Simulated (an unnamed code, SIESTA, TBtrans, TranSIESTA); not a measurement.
# Transport through Al(111) with the stacking steps - + + -, part 2 of 4

Which level of theory is enough for the transmission of Al(111) with the stacking steps - + + -? The current runs along the third cell vector; the first and last atoms are layers of the leads.

SIESTA 5.4.2, TranSIESTA 5.4.2, TBtrans 5.4.2 and the unnamed code; PBE, numerical atomic orbitals (DZP), PseudoDojo norm-conserving files converted to PSML; other levels are named step by step (the session's first sound run).

So far. Step 2 (The electrode): SIESTA lists orbital radii in bohr. The longest on the lead's atoms, 7.97 bohr, is 4.22 Å, so two such orbitals overlap up to 8.43 Å; the nearest atoms of layers two apart are 9.47 Å apart. The projectors of the pseudopotentials let the Hamiltonian reach a little farther than the overlap. Step 3 (The junction at zero bias, case PBE, DZP): The open region is not held to a fixed charge; it ends 0.0013 electron under neutrality, which is small.

### 4. T(E) at 0 V, case PBE, DZP

This step: PBE, numerical atomic orbitals (DZP), PseudoDojo norm-conserving files converted to PSML; open system by non-equilibrium Green functions (TBtrans 5.4.2).

With the Hamiltonian fixed, the transmission follows on an energy grid along the real axis; no further self-consistency is needed.

File TBT.fdf:

```
TS.Voltage 0 eV
%block TBT.k
  18 0 0 0.0
  0 18 0 0.0
  0 0 1 0.0
%endblock TBT.k
%block TBT.Contour.line
  from -1.02 eV to 1.02 eV
  delta 0.04 eV
  method mid-rule
%endblock TBT.Contour.line
TBT.T.Bulk true
TBT.DOS.Gf true
TBT.T.Eig 0
TBT.Elecs.Eta 0.0001 eV
%include DEV.fdf
```

The run is started by

```console
$ OMP_NUM_THREADS=1 mpirun -n 4 tbtrans TBT.fdf > dzp.tbt0.out
```

Numbers of over 12 decimals in the logs are rounded to 6 here.

Output:

```text
[set-up: chosen lines alone; mixer, timer, moment and ruler lines and repeats of a warning are left out throughout]
                           *  WELCOME TO TBtrans  *
reinit: Reading from file TBT.fdf
reinit: System Label: DEV
tbt: Number of transport k-points = 164
tbt: Electronic temperature (reference)             =  300.0000 K
tbt: No applied bias
tbt:           >> Electrodes <<
tbt: >> Left
tbt:   Chemical shift                               =    0.000000 eV
tbt:   Electronic temperature                       =  300.000000 K
tbt:   Electrode self-energy imaginary Eta          =  0.1000E-03 eV
tbt: >> Right
tbt:   Chemical shift                               =    0.000000 eV
tbt:   Electronic temperature                       =  300.000000 K
tbt:   Electrode self-energy imaginary Eta          =  0.1000E-03 eV
ts:              >> TBtrans contour <<
 Left principal cell is extending out with 384 elements:
    Atom 3 connects with atom 1
    Orbital 37 connects with orbital 11
    Hamiltonian value: |H(37,6368)|@R=2 =  0.108E-06 eV
    Overlap          :  S(37,6368)|@R=2 =   0.00
 Right principal cell is extending out with 384 elements:
    Atom 1 connects with atom 3
    Orbital 11 connects with orbital 37
    Hamiltonian value: |H(11,9826)|@R=-2 =  0.108E-06 eV
    Overlap          :  S(11,9826)|@R=-2 =   0.00
Region (10): [A]-device
  [ 4 -- 13 ]
  [ 1 -- 3 ]
  [ 4 -- 7 ]
  [ 14 -- 16 ]
  [ 10 -- 13 ]
Region (3): [TRI] device region
tbt: Estimated file size of DEV.TBT.nc: 6.743 MB
[...]
Currents (ensure entire Fermi function window):
Left -> Right, V [V] / I [A]:  0.00000     V /  0.00000     A
Left -> Right, V [V] / P [W]:  0.00000     V /  0.00000     W
```

This step gave:

* transmission at the Fermi level: 1.046
* open channels of the lead: 1.299
* conductance: 1.062 G₀
* conductance per area: 1.16e15 S/m²

One spin. The transmission by energy, zero at the Fermi level:

| energy (eV) | transmission |
| --- | --- |
| -1.000 | 1.06 |
| -0.840 | 1.06 |
| -0.760 | 1.08 |
| -0.680 | 1.06 |
| -0.520 | 0.997 |
| -0.400 | 1.03 |
| -0.240 | 1.04 |
| -0.080 | 1.08 |
| 0.000 | 1.05 |
| 0.080 | 1.08 |
| 0.240 | 1.11 |
| 0.400 | 1.13 |
| 0.520 | 1.16 |
| 0.680 | 1.19 |
| 0.840 | 1.20 |
| 0.920 | 1.22 |
| 1.000 | 1.22 |

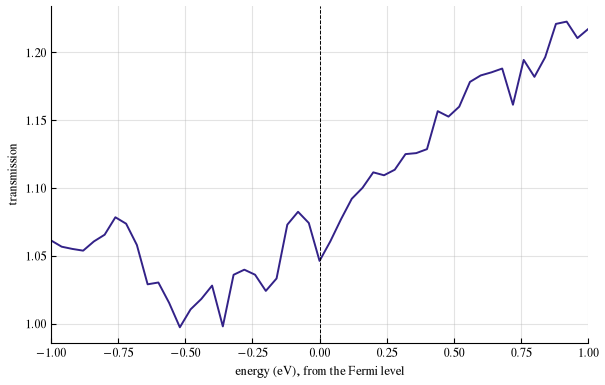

Transmission, plotted against energy.

At the mean Fermi level; k in fractions of b1, b2. Transmission by k, the first 40 of 164 rows:

| k1 | k2 | weight | t |
| --- | --- | --- | --- |
| -0.4444 | 4.23e-17 | 0.006173 | 0.9962 |
| -0.3889 | 6.64e-17 | 0.006173 | 1.403 |
| -0.3333 | 4.05e-17 | 0.006173 | 0.6619 |
| -0.2778 | 2.93e-17 | 0.006173 | 0.9992 |
| -0.2222 | 2.11e-17 | 0.006173 | 0.9999 |
| -0.1667 | 2.03e-17 | 0.006173 | 0.9999 |
| -0.1111 | 1.06e-17 | 0.006173 | 0.9999 |
| -0.05556 | 5.28e-18 | 0.006173 | 0.9999 |
| 0 | 0 | 0.003086 | 0.9999 |
| 0.5 | -4.75e-17 | 0.003086 | 1.664 |
| -0.4444 | 0.05556 | 0.006173 | 1.627 |
| -0.3889 | 0.05556 | 0.006173 | 1.484 |
| -0.3333 | 0.05556 | 0.006173 | 1.258 |
| -0.2778 | 0.05556 | 0.006173 | 0.945 |
| -0.2222 | 0.05556 | 0.006173 | 0.9998 |
| -0.1667 | 0.05556 | 0.006173 | 0.9999 |
| -0.1111 | 0.05556 | 0.006173 | 0.9999 |
| -0.05556 | 0.05556 | 0.006173 | 0.9999 |
| 0 | 0.05556 | 0.006173 | 0.9999 |
| 0.05556 | 0.05556 | 0.006173 | 0.9999 |
| 0.1111 | 0.05556 | 0.006173 | 0.9999 |
| 0.1667 | 0.05556 | 0.006173 | 0.9999 |
| 0.2222 | 0.05556 | 0.006173 | 0.9999 |
| 0.2778 | 0.05556 | 0.006173 | 0.9998 |
| 0.3333 | 0.05556 | 0.006173 | 0.9448 |
| 0.3889 | 0.05556 | 0.006173 | 1.258 |
| 0.4444 | 0.05556 | 0.006173 | 1.484 |
| 0.5 | 0.05556 | 0.006173 | 1.627 |
| -0.4444 | 0.1111 | 0.006173 | 1.622 |
| -0.3889 | 0.1111 | 0.006173 | 0.8823 |
| -0.3333 | 0.1111 | 0.006173 | 1.361 |
| -0.2778 | 0.1111 | 0.006173 | 0.6596 |
| -0.2222 | 0.1111 | 0.006173 | 0.9998 |
| -0.1667 | 0.1111 | 0.006173 | 0.9999 |
| -0.1111 | 0.1111 | 0.006173 | 0.9999 |
| -0.05556 | 0.1111 | 0.006173 | 0.9999 |
| 0 | 0.1111 | 0.006173 | 0.9999 |
| 0.05556 | 0.1111 | 0.006173 | 0.9999 |
| 0.1111 | 0.1111 | 0.006173 | 0.9999 |
| 0.1667 | 0.1111 | 0.006173 | 0.9999 |

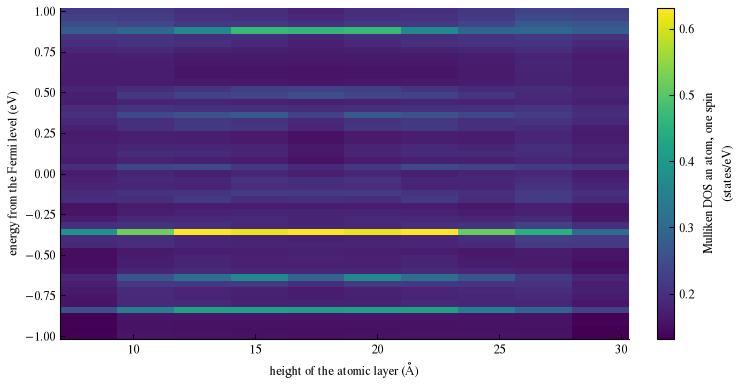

Mulliken DOS an atom, one spin over height of the atomic layer and energy from the Fermi level.

One spin. Table of open channels of the lead by energy, zero at the Fermi level:

| energy (eV) | open channels of the lead |
| --- | --- |
| -1.000 | 1.24 |
| -0.920 | 1.21 |
| -0.800 | 1.24 |
| -0.720 | 1.28 |
| -0.600 | 1.24 |
| -0.520 | 1.24 |
| -0.400 | 1.28 |
| -0.320 | 1.28 |
| -0.200 | 1.26 |
| -0.120 | 1.37 |
| 0.000 | 1.30 |
| 0.120 | 1.37 |
| 0.200 | 1.43 |
| 0.320 | 1.43 |
| 0.400 | 1.45 |
| 0.480 | 1.45 |
| 0.600 | 1.48 |
| 0.720 | 1.45 |
| 0.800 | 1.48 |
| 0.880 | 1.60 |
| 1.000 | 1.54 |

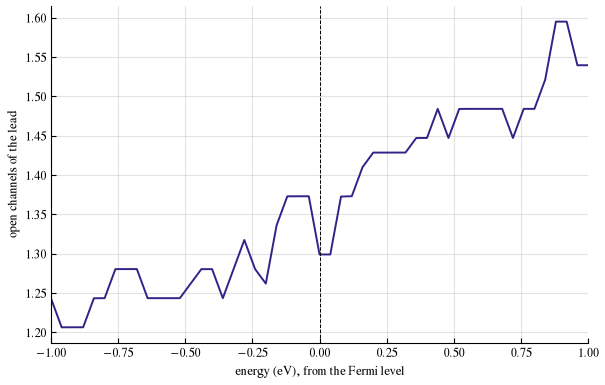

Open channels of the lead, plotted against energy.

The density of states, device has structure finer than the step of the table below, so its rows give means over 0.1 eV, whole bins alone (the curve runs from -1 to 1 eV). Peaks (eV: height): -0.84: 3.53, -0.64: 2.76, -0.36: 5.45, 0.04: 2.18, 0.36: 2.37, 0.88: 3.56.

One spin; device region. Density of states, device against energy, zero at the Fermi level; means over each step:

| energy (eV) | density of states, device (states/eV) |
| --- | --- |
| -0.9 | 1.82 |
| -0.8 | 2.21 |
| -0.7 | 2.02 |
| -0.6 | 2.02 |
| -0.5 | 1.73 |
| -0.4 | 2.80 |
| -0.3 | 2.41 |
| -0.2 | 1.80 |
| -0.1 | 1.97 |
| 0.0 | 1.92 |
| 0.1 | 1.85 |
| 0.2 | 1.75 |
| 0.3 | 1.99 |
| 0.4 | 2.04 |
| 0.5 | 1.97 |
| 0.6 | 1.68 |
| 0.7 | 1.71 |
| 0.8 | 2.00 |
| 0.9 | 2.67 |

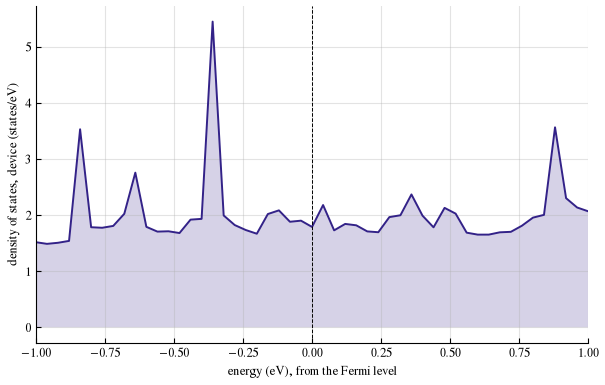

Density of states, device against energy.

The conductance is 1.06 G0. By hand: With G0 = 2e²/h = 77.48 µS, G = 1.06 × 77.48 µS = 82.3 µS, a resistance of 12.2 kΩ a cell. Per area that is a resistance of 8.6e-4 Ω µm², or 0.173 fΩ m² once the contact resistance of the lead's 1.330 channels (thermal mean) is taken off.

### 5. The same cell by plane waves

This step: PBE, plane waves with PAW; transmission by layers (unnamed code).

Plane waves have no basis tied to the atoms, so this run checks the orbital bases from outside. It uses PAW potentials and a periodic cell whose end atoms stand for the leads. Level: PBE, plane waves with PAW; transmission by layers.

File input.yaml:

```yaml
crystal:
  lattice:
    - [2.856711396, 0.0, 0.0]
    - [1.428355698, 2.4739846402, 0.0]
    - [0.0, 0.0, 37.3199214004]
  atoms:
    - { symbol: Al, position: [0.0, 0.0, 0.03125] }
    - { symbol: Al, position: [0.333333333, 0.333333333, 0.09375] }
    - { symbol: Al, position: [0.666666667, 0.666666667, 0.15625] }
    - { symbol: Al, position: [0.0, 0.0, 0.21875] }
    - { symbol: Al, position: [0.333333333, 0.333333333, 0.28125] }
    - { symbol: Al, position: [0.666666667, 0.666666667, 0.34375] }
    - { symbol: Al, position: [0.333333333, 0.333333333, 0.40625] }
    - { symbol: Al, position: [0.666666667, 0.666666667, 0.46875] }
    - { symbol: Al, position: [0.0, 0.0, 0.53125] }
    - { symbol: Al, position: [0.666666667, 0.666666667, 0.59375] }
    - { symbol: Al, position: [0.0, 0.0, 0.65625] }
    - { symbol: Al, position: [0.333333333, 0.333333333, 0.71875] }
    - { symbol: Al, position: [0.666666667, 0.666666667, 0.78125] }
    - { symbol: Al, position: [0.0, 0.0, 0.84375] }
    - { symbol: Al, position: [0.333333333, 0.333333333, 0.90625] }
    - { symbol: Al, position: [0.666666667, 0.666666667, 0.96875] }
kpoints:
  mp_grid: { grid: [10, 10, 1] }
hamiltonian:
  xc: pbe
scf:
  occupations: { method: fermi_dirac, width: 0.05 }
output:
  transmission: { leads: [[0, 3]], e_range: [-1.0, 1.0], de: 0.04, kmesh: [18, 18] }
  write_potential: true
  write_density: true
  volumetric_format: npy
```

The run is started by

```console
$ dft run input.yaml --threads 4 --pin off --max-ram 8192MiB --backend cpu --events-out ev --progress --plain --runs-dir out
```

Output:

```text
Engine: dft, aarch64-unknown-linux-gnu
Pseudopotentials: kind: paw
Pseudopotential: Al, paw, valence charge 3, recommended cutoff 420 eV (normal), Al.paw
Functional definition: PBE
  parameter kappa = 0.804
  parameter beta = 0.066725
  exchange = pbe_x(kappa = kappa, mu = beta*pi^2/3)
  correlation = pbe_c(beta = beta)
Crystal: 16 atoms, lattice volume = 263.757 Å³
Basis set: ecut = 420 eV, 5165 PW (Γ)
Bands: 40, of which v1, the nominal top of the filled ones, is band 24 counted from 1 (23 counted from 0)
Symmetry: 12 space group operations
Space group: P-3m1 (ITA 164), of the structure as read, at distance tolerance 6.4e-5 Å
k-points: 14 of 100
Non-local potential: Al, projectors of the file, l = 0: 2, l = 1: 2, l = 2: 1
PAW form: soft (Blöchl's): semilocal exchange-correlation on the pseudo side does not see the compensation charge
PAW one-centre angular grid: Al, 110 points (default); XC on 64 Gauss nodes
Initial density: superposition of atomic densities (neutral atoms: chi_scale 0, normalization atom), corrected by the library's trained network
Initial wavefunctions: pseudopotential atomic-orbital guess
Functional: x = pbe(κ = 0.804, μ = 0.219515), c = pbe(β = 0.066725)
SCF iter   1: F=—  HF=-8599.898359 eV  |F-HF|=—  |Δ(HF+E_count)|=         —  Δρ=2.40e-3  dr2=3.52e0  ethr=1.77e-3  ⟨swp⟩=7.6  Hψ=2890  notcnv=0  defer=23
preconditioner: auto → Kerker (q_TF=auto, 2.054 Å⁻¹)  [metal: Δε(μ)=0.019 eV  Ē_g=7.355 eV  σ=0.050 eV  W_gap=0.09  n_scr=24 (ndim 8)  ℏωp=15.8 eV  f_vac=0.000  D(μ)=7.67/eV (n_scr^D=26)]
SCF iter   2: F=—  HF=-8599.880776 eV  |F-HF|=—  |Δ(HF+E_count)|=   1.76e-2  Δρ=1.15e-3  dr2=6.96e-1  ethr=1.77e-3  ⟨swp⟩=1.1  Hψ=673  notcnv=0  defer=21
SCF iter   3: F=—  HF=-8599.876079 eV  |F-HF|=—  |Δ(HF+E_count)|=   4.70e-3  Δρ=2.06e-4  dr2=3.05e-4  ethr=1.45e-3  ⟨swp⟩=1.0  Hψ=481  notcnv=0  defer=23
SCF iter   4: F=—  HF=-8599.876007 eV  |F-HF|=—  |Δ(HF+E_count)|=   7.22e-5  Δρ=3.73e-5  dr2=1.15e-4  ethr=6.35e-7  ⟨swp⟩=1.2  Hψ=495  notcnv=0  defer=35
SCF iter   5: F=—  HF=-8599.876005 eV  |F-HF|=—  |Δ(HF+E_count)|=   1.48e-6  Δρ=6.86e-6  dr2=1.94e-5  ethr=2.39e-7  ⟨swp⟩=1.0  Hψ=481  notcnv=0  defer=35
SCF iter   6: F=—  HF=-8599.875998 eV  |F-HF|=—  |Δ(HF+E_count)|=   7.46e-6  Δρ=1.78e-6  dr2=8.52e-7  ethr=4.03e-8  ⟨swp⟩=1.1  Hψ=506  notcnv=0  defer=37
SCF iter   7: F=-8599.875998 eV  HF=-8599.875998 eV  |F-HF|=2.35e-9  |Δ(HF+E_count)|=  1.47e-10  Δρ=3.46e-7  dr2=2.57e-9  ethr=2.08e-10  ⟨swp⟩=12.9  Hψ=2194  notcnv=0
SCF 1 converged in 7 iterations: F = -8599.875998 eV  dr2 = 2.57e-9
  greatest PAW one-centre occupation: 0.453 electrons in one spin orbital (limit 2), on the Al atom at site 7 (counted from 0), in its partial waves of l = 0
transmission: 174 of 1739 steps passed
transmission: 354 of 1739 steps passed
[...]
transmission: 1739 of 1739 steps passed
SCF converged after 7 iterations
Free energy (F): -8599.875998 eV
Harris-Foulkes:  -8599.875998 eV  (|F-HF|=2.35e-9)
Internal energy: -8599.810325 eV  (E = F + TS)
E sigma→0 (E₀):  -8599.843161 eV
Entropy (-TS):   -0.065673 eV (-4.105 meV/atom)
Fermi energy:    7.992052 eV
--- Per-component energies (eV) ---
  E_band       = 169.614643
  E_kinetic    = 364.353994
  E_local      = 158.526295  (includes V_loc(G=0)·N_el)
  E_nonlocal   = 165.467543
  E_hartree    = 1.616691
  E_xc         = -635.805830
  E_vxc        = -463.401324  (∫ρ·V_xc dr)
  E_paw        = -7477.379640  (= ΣΔE_a)
  E_vpaw       = -58.565213  (= ΣTr[D̂ρ^β])
  E_aug_tail   = -0.000036  (compensation charges beyond the density's cutoff)
  E_ewald      = -1176.589343
  E_smearing   = -0.065673  (= −TS)
  E_closure    = -0.000000  (closes the sum)
  Σ components = -8599.875998   (vs F -8599.875998, Δ=0.00e0)
--- Band table (eV; the first three rows and the last of 14) ---
  k-point 0: bands = [... 20 lower, 7.0861, 9.1554, 9.1569, 11.3875, 11.3877, 13.7595, 13.7642, 16.2339, ... 12 higher]
  k-point 1: bands = [... 20 lower, 7.3071, 9.3633, 9.3694, 11.5709, 11.5867, 13.8684, 13.9296, 15.3781, ... 12 higher]
  k-point 2: bands = [... 20 lower, 7.9642, 9.8666, 9.9946, 11.4056, 11.7183, 11.8838, 11.9760, 12.1399, ... 12 higher]
  k-point 13: bands = [... 20 lower, 5.9465, 6.1498, 6.3469, 6.3876, 6.3933, 6.5208, 6.5282, 6.9456, ... 12 higher]
--- Transmission ---
  basis      : 61 plane waves across, 47 finite elements along
  points     : 37, standing for a mesh of 18 x 18
  energies   : 51 from -1.000000 to 1.000000 eV about the Fermi level, 0.040000 eV apart; the leads are filled to 0.000000 eV, and channels, transmission and decay are at 0.000000 eV
  crystal 0  : Al3, at the sites [0, 3], period 6.9975 Å, over 30.32 Å; its Hamiltonian steps by up to 41.5 meV: too much for a lead, lay more layers or, if its atoms are ordered, name the step of that order
    offset         : up to 0.0000 Å between an atom of the period and one for which it stands
    channels       : 1.373457e0 a spin
    conductance    : none, the energies end too early or step too widely for 300 K: set another output.transmission.e_range or a lower de, or, where they end at an eighth of basis.ecutwfc, a higher one
    slowest decay  : 0.0931 /Å at (-0.3333, 0.3333)
  junction   : crystal 0 to crystal 0, -0.70 to 29.62 Å
    transmission   : 1.076197e0 a spin
    conductance    : none, the energies end too early or step too widely for 300 K: set another output.transmission.e_range or a lower de, or, where they end at an eighth of basis.ecutwfc, a higher one
```

It took 24 s on 4 threads; peak memory 0.62 GiB.

In the SCF lines HF is the Harris–Foulkes energy and dr2 the Hartree energy of the density residual, in eV; the loop may stop once dr2 is under the threshold and the program's other checks hold. Hψ counts applications of the Hamiltonian.

This step gave:

```yaml
free_energy: -8599.8760 eV
transmission_at_the_fermi_level: 1.076
```

One spin. Table of transmission by energy, zero at the Fermi level:

| energy (eV) | transmission |
| --- | --- |
| -1.000 | 1.05 |
| -0.840 | 1.06 |
| -0.720 | 1.08 |
| -0.680 | 1.07 |
| -0.520 | 1.01 |
| -0.400 | 1.02 |
| -0.240 | 1.06 |
| -0.080 | 1.09 |
| -0.040 | 1.09 |
| 0.000 | 1.08 |
| 0.080 | 1.07 |
| 0.240 | 1.12 |
| 0.400 | 1.16 |
| 0.520 | 1.17 |
| 0.680 | 1.19 |
| 0.720 | 1.20 |
| 0.840 | 1.19 |
| 0.920 | 1.24 |
| 1.000 | 1.23 |

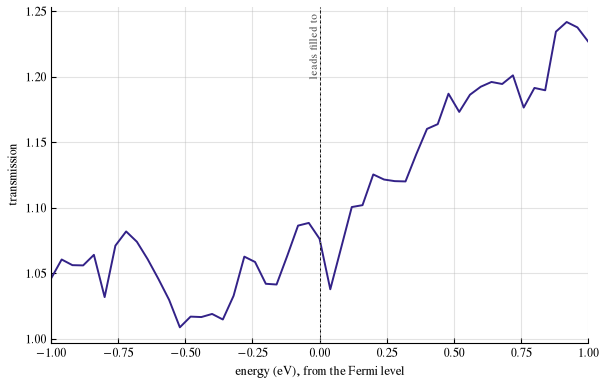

Transmission against energy.

One spin. Open channels of the lead against energy, zero at the Fermi level:

| energy (eV) | open channels of the lead |
| --- | --- |
| -1.000 | 1.23 |
| -0.920 | 1.24 |
| -0.800 | 1.21 |
| -0.720 | 1.28 |
| -0.600 | 1.24 |
| -0.520 | 1.24 |
| -0.400 | 1.28 |
| -0.320 | 1.24 |
| -0.200 | 1.32 |
| -0.120 | 1.34 |
| 0.000 | 1.37 |
| 0.120 | 1.37 |
| 0.200 | 1.43 |
| 0.320 | 1.43 |
| 0.400 | 1.48 |
| 0.480 | 1.48 |
| 0.600 | 1.48 |
| 0.720 | 1.48 |
| 0.800 | 1.48 |
| 0.880 | 1.56 |
| 1.000 | 1.54 |

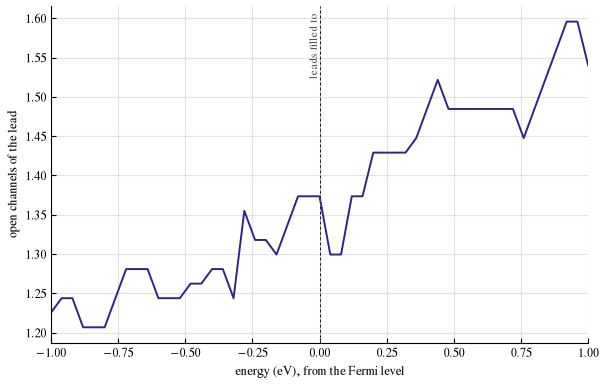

Open channels of the lead against energy.

The transmission at the Fermi level is 1.08.

At the Fermi level the transmission is 1.08.

[end of part 2 of 4]

[Logs are printed without paths, hosts, clocks, repeated set-up lines and the standing remarks that a program may print on its own settings, such as how far it seeks lower states.]

[Hosts, paths, dates, database ids (printed as entryN), source tags and the programs' standing remarks are cut or masked in the printed files.]

[The hand estimate by Mott's formula is printed only where it lies within 25 % of the full integral.]
